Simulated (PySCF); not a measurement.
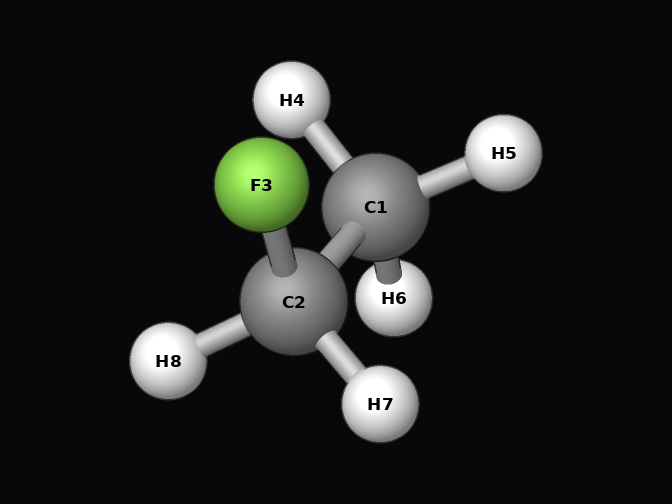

The questions are on isotropic NMR shieldings of the C atoms. The geometry was computed by an optimisation with PBE0-D3(BJ)/def2-TZVP. No frequency run is at hand to confirm it as a minimum. Method: GIAO KT3/pcSseg-2 NMR shielding, non-relativistic, gas phase (PySCF 2.14.0).

Give the isotropic NMR shieldings of the C atoms atom by atom.

```
atom  σ (ppm)
  C1    164.0
  C2     97.7
```

The KT3/pcSseg-2 NMR shielding run behind this (8 atoms in its input) took 19 s on one thread of Arm Neoverse N1, with a peak memory of 0.56 GiB. The host was shared, so the time is rough.
